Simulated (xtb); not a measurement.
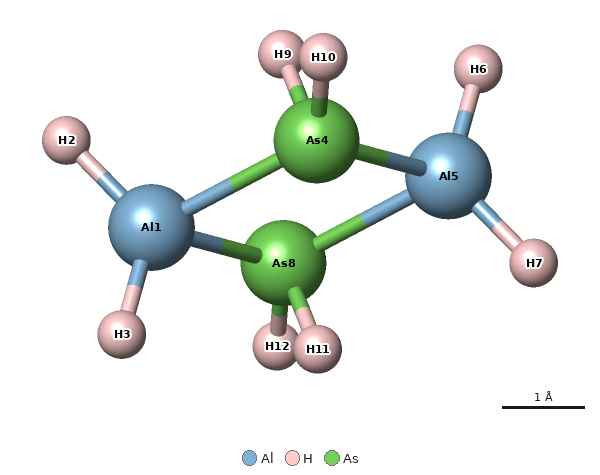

**Figure 1.** The structure as given in the input (ball-and-stick view, seen at a tilt; atoms are numbered from 1 in the order of the input). Sticks mark near contacts. Bond lengths as drawn: Al–As 2.51 Å, Al–H 1.56 Å and As–H 1.51 to 1.53 Å.

**Al2As2H8: frequency calculation (part 1 of 2)**

- system: Al2As2H8
- method: GFN2-xTB (xtb 6.7.1)

The geometry was optimised with GFN2-xTB.

## The program's output
```
* xtb version 6.7.1
   ID    Z sym.   atoms
    1   13 al     1, 5
    2    1 h      2, 3, 6, 7, 9-12
    3   33 as     4, 8

           -------------------------------------------------
          |                Calculation Setup                |
           -------------------------------------------------

          program call               : xtb mol.coord -I input.inp --hess --gfn 2
          coordinate file            : mol.coord
          omp threads                :                     1

           -------------------------------------------------
          |                 G F N 2 - x T B                 |
           -------------------------------------------------

      * Hamiltonian:
        H0-scaling (s, p, d)           1.850000    2.230000    2.230000
        zeta-weighting                 0.500000
      * Dispersion:
        s8                             2.700000
        a1                             0.520000
        a2                             5.000000
        s9                             5.000000
      * Repulsion:
        kExp                           1.500000    1.000000
        rExp                           1.000000
      * Coulomb:
        alpha                          2.000000
        third order                    shell-resolved
        anisotropic                    true
        a3                             3.000000
        a5                             4.000000
        cn-shift                       1.200000
        cn-exp                         4.000000
        max-rad                        5.000000

          ...................................................
          :                      SETUP                      :
          :.................................................:
          :  # basis functions                  48          :
          :  # atomic orbitals                  44          :
          :  # shells                           20          :
          :  # electrons                        24          :
          :  max. iterations                   250          :
          :  Hamiltonian                  GFN2-xTB          :
          :  restarted?                      false          :
          :  GBSA solvation                  false          :
          :  PC potential                    false          :
          :  electronic temp.          300.0000000     K    :
          :  accuracy                    1.0000000          :
          :  -> integral cutoff          0.2500000E+02      :
          :  -> integral neglect         0.1000000E-07      :
          :  -> SCF convergence          0.1000000E-05 Eh   :
          :  -> wf. convergence          0.1000000E-03 e    :
          :  Broyden damping             0.4000000          :
          :  net charge                          0          :
          :  unpaired electrons                  0          :
          ...................................................

 iter      E             dE          RMSdq      gap      omega  full diag
   1    -10.8498258 -0.108498E+02  0.168E+01    3.58       0.0  T
   2    -10.9522066 -0.102381E+00  0.831E+00    3.24       1.0  T
   3    -10.8895687  0.626380E-01  0.102E+01    3.45       1.0  T
   4    -10.9662786 -0.767099E-01  0.629E+00    3.37       1.0  T
   5    -10.9952681 -0.289895E-01  0.162E+00    3.36       1.0  T
   6    -10.9977623 -0.249428E-02  0.737E-01    3.30       1.0  T
   7    -10.9983464 -0.584026E-03  0.264E-01    3.32       1.0  T
   8    -10.9985232 -0.176818E-03  0.790E-02    3.31       1.0  T
   9    -10.9985333 -0.100616E-04  0.310E-02    3.32       1.0  T
  10    -10.9985342 -0.933460E-06  0.111E-02    3.32       2.6  T
  11    -10.9985343 -0.158387E-06  0.302E-03    3.32       9.5  T
  12    -10.9985344 -0.117441E-07  0.838E-04    3.32      34.4  T
  13    -10.9985344 -0.418229E-09  0.380E-04    3.32      76.1  T

   *** convergence criteria satisfied after 13 iterations ***

         #    Occupation            Energy/Eh            Energy/eV
      -------------------------------------------------------------
         1        2.0000           -0.6242401             -16.9864
       ...           ...                  ...                  ...
         6        2.0000           -0.4578986             -12.4601
         7        2.0000           -0.4441080             -12.0848
         8        2.0000           -0.4415646             -12.0156
         9        2.0000           -0.4115731             -11.1995
        10        2.0000           -0.4089939             -11.1293
        11        2.0000           -0.3832832             -10.4297
        12        2.0000           -0.3658252              -9.9546 (HOMO)
        13                         -0.2439812              -6.6391 (LUMO)
        14                         -0.2217403              -6.0339
        15                         -0.2155723              -5.8660
        16                         -0.1868799              -5.0853
        17                         -0.1757995              -4.7837
       ...                                ...                  ...
        44                          1.9079855              51.9189
      -------------------------------------------------------------
                  HL-Gap            0.1218440 Eh            3.3155 eV
             Fermi-level           -0.3049032 Eh           -8.2968 eV

 SCC (total)                   0 d,  0 h,  0 min,  0.059 sec
 SCC setup                      ...        0 min,  0.000 sec (  0.229%)
 Dispersion                     ...        0 min,  0.000 sec (  0.114%)
 classical contributions        ...        0 min,  0.000 sec (  0.048%)
 integral evaluation            ...        0 min,  0.007 sec ( 11.534%)
 iterations                     ...        0 min,  0.033 sec ( 55.279%)
 molecular gradient             ...        0 min,  0.019 sec ( 32.421%)
 printout                       ...        0 min,  0.000 sec (  0.344%)

         :::::::::::::::::::::::::::::::::::::::::::::::::::::
         ::                     SUMMARY                     ::
         :::::::::::::::::::::::::::::::::::::::::::::::::::::
         :: total energy             -10.943785150691 Eh    ::
         :: gradient norm              0.000009168054 Eh/a0 ::
         :: HOMO-LUMO gap              3.315543476459 eV    ::
         ::.................................................::
         :: SCC energy               -10.998515150029 Eh    ::
         :: -> isotropic ES            0.049042026814 Eh    ::
         :: -> anisotropic ES          0.008810030871 Eh    ::
         :: -> anisotropic XC         -0.002524816313 Eh    ::
         :: -> dispersion             -0.011161645097 Eh    ::
         :: repulsion energy           0.054729999338 Eh    ::
         :: add. restraining           0.000000000000 Eh    ::
         :: total charge              -0.000000000000 e     ::
         :::::::::::::::::::::::::::::::::::::::::::::::::::::

           -------------------------------------------------
          |                Numerical Hessian                |
           -------------------------------------------------
step length          :   0.00500
SCC accuracy         :   0.30000
Hessian scale factor :   1.00000
frozen atoms in %    :   0.00000    0
RMS gradient         :   0.00001
estimated CPU  time      0.02 min

writing file <hessian>.

 projected vibrational frequencies (cm⁻¹)
eigval :       -0.00    -0.00    -0.00     0.00     0.00     0.00
eigval :       78.87   112.66   187.21   236.91   237.94   262.12
eigval :      275.95   280.10   288.43   342.05   358.06   363.67
eigval :      365.68   416.14   431.05   463.43   504.40   622.60
eigval :      668.88   686.99   945.81   958.36  1704.08  1704.23
eigval :     1712.04  1726.16  1732.61  1767.90  1806.10  1828.87
           -------------------------------------------------
          |                Property Printout                |
           -------------------------------------------------

    * Orbital Energies and Occupations

         #    Occupation            Energy/Eh            Energy/eV
      -------------------------------------------------------------
         1        2.0000           -0.6242395             -16.9864
         2        2.0000           -0.6218597             -16.9217
         3        2.0000           -0.5118275             -13.9275
         4        2.0000           -0.5117945             -13.9266
         5        2.0000           -0.4684751             -12.7479
         6        2.0000           -0.4578978             -12.4600
         7        2.0000           -0.4441075             -12.0848
         8        2.0000           -0.4415644             -12.0156
         9        2.0000           -0.4115724             -11.1995
        10        2.0000           -0.4089931             -11.1293
        11        2.0000           -0.3832824             -10.4296
        12        2.0000           -0.3658244              -9.9546 (HOMO)
        13                         -0.2439804              -6.6390 (LUMO)
        14                         -0.2217396              -6.0338
        15                         -0.2155710              -5.8660
        16                         -0.1868784              -5.0852
        17                         -0.1757982              -4.7837
        18                         -0.1639505              -4.4613
        19                         -0.1632057              -4.4411
        20                         -0.1583617              -4.3092
        21                         -0.1547847              -4.2119
        22                         -0.1112781              -3.0280
        23                         -0.1082572              -2.9458
       ...                                ...                  ...
        44                          1.9079862              51.9189
      -------------------------------------------------------------
                  HL-Gap            0.1218440 Eh            3.3155 eV
             Fermi-level           -0.3049024 Eh           -8.2968 eV

     #   Z          covCN         q      C6AA      α(0)
     1  13 al       3.501     0.354    93.693    19.724
     2   1 h        0.879    -0.186     9.848     4.913
     3   1 h        0.879    -0.186     9.848     4.913
     4  33 as       3.929     0.016   213.727    26.790
     5  13 al       3.501     0.354    93.693    19.724
     6   1 h        0.879    -0.186     9.848     4.913
     7   1 h        0.879    -0.186     9.848     4.913
     8  33 as       3.929     0.016   213.727    26.790
     9   1 h        0.969    -0.013     3.284     2.832
    10   1 h        0.971     0.015     2.795     2.613
    11   1 h        0.969    -0.013     3.284     2.832
    12   1 h        0.971     0.015     2.795     2.613

 Mol. C6AA /au·bohr⁶  :       4587.468220
 Mol. C8AA /au·bohr⁸  :     261838.577792
 Mol. α(0) /au        :        123.568635

Wiberg/Mayer (AO) data.
largest (>0.10) Wiberg bond orders for each atom

 ---------------------------------------------------------------------------
     #   Z sym  total        # sym  WBO       # sym  WBO       # sym  WBO
 ---------------------------------------------------------------------------
     1  13 al   3.383 --     2 h    0.824     3 h    0.824     4 as   0.640
                             8 as   0.640     5 al   0.201
     2   1 h    0.964 --     1 al   0.824
     3   1 h    0.964 --     1 al   0.824
     4  33 as   3.295 --    10 h    0.881     9 h    0.832     5 al   0.640
                             1 al   0.640     8 as   0.102
     5  13 al   3.383 --     7 h    0.824     6 h    0.824     4 as   0.640
                             8 as   0.640     1 al   0.201
     6   1 h    0.964 --     5 al   0.824
     7   1 h    0.964 --     5 al   0.824
     8  33 as   3.295 --    12 h    0.881    11 h    0.832     5 al   0.640
                             1 al   0.640     4 as   0.102
     9   1 h    1.000 --     4 as   0.832
    10   1 h    0.990 --     4 as   0.881
    11   1 h    1.000 --     8 as   0.832
    12   1 h    0.990 --     8 as   0.881
```

Timing: the xtb run behind this (12 atoms in its input) took 1.9 s (wall time) on one thread of Intel Xeon at 2.5 GHz (Skylake/Cascade Lake). Launch command: `xtb mol.coord -I input.inp --hess --gfn 2 > mol.out 2> xtb.err`. The host was shared with other jobs, which can slow a run.
